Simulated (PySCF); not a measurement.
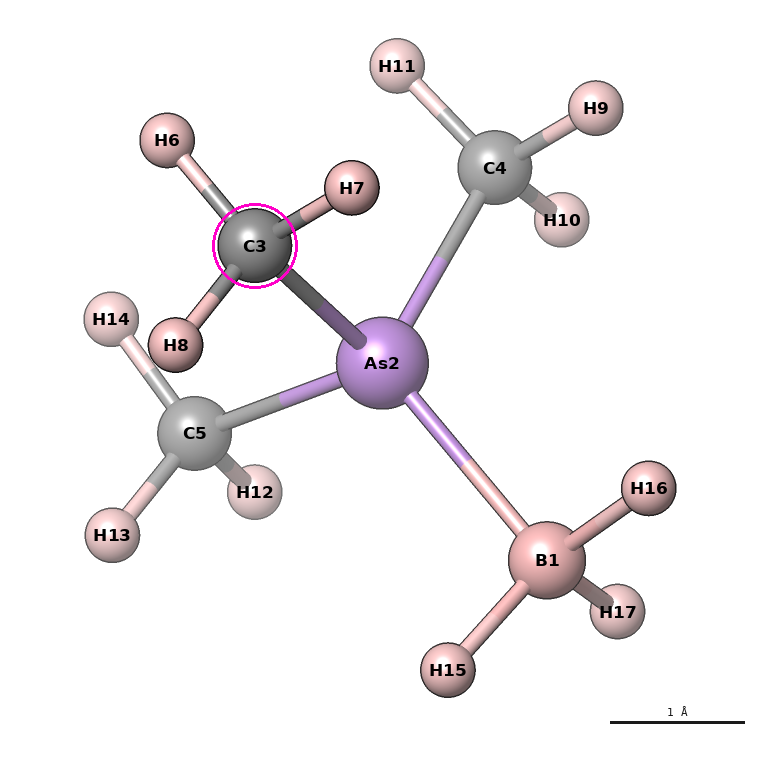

Orthographic view. Depth is shown by fading: the farther an atom, the more it takes the colour of the background. The computed structure is the end point of a PBE0-D3(BJ)/def2-SVP optimisation. No frequency run is at hand to confirm it as a minimum.

> Name the neighbours of the circled atom.

The circled atom is C3; it is bonded to As2, H6, H7, H8.

> What is the shortest path along bonds from the circled atom to H16?

C3–As2–B1–H16, 3 bonds; through space the two are 3.48 Å apart.

> Of C4 and H10, which is nearer the viewer?

C4; the bond to H10 points away from the viewer, so it looks shorter than its 1.10 Å.

The PBE0-D3(BJ)/def2-SVP geometry optimisation behind this (17 atoms in its input) needed 72 s (wall time) on one thread of Arm Neoverse V1, with a peak memory of 0.58 GiB. The host was shared, so the time is rough.
